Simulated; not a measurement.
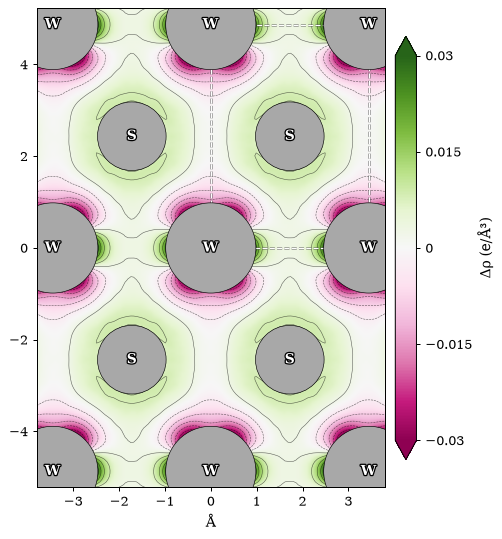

WS. Difference of the valence pseudo-densities of two functionals at the same geometry, on the (11̄0) plane of the calculation cell: r2SCAN50 less HSESOL.

Space group Pm-3m; a cell that goes back to a database of computed crystals (as listed there, or changed since), not necessarily the ambient phase; a generated structure, not necessarily the stable one.

Both computed with an electronic-structure code (plane waves, PAW), on the same k-point mesh. Grey discs cover the atomic cores.

**What does the difference map show?**

Against HSESOL, r2SCAN50 gives less density around W (−0.006 e/Å³ on average at 1.1 Å from the nucleus) and more density around S (+0.008 e/Å³ on average at 0.9 Å from the nucleus).

Time and hardware: of two timed runs behind this, the shorter took 20 s of wall time and the longer 23 s, on one NVIDIA H100 GPU, with 2 threads of AMD EPYC 7R13 (Zen 3). Shared hosts; development build.
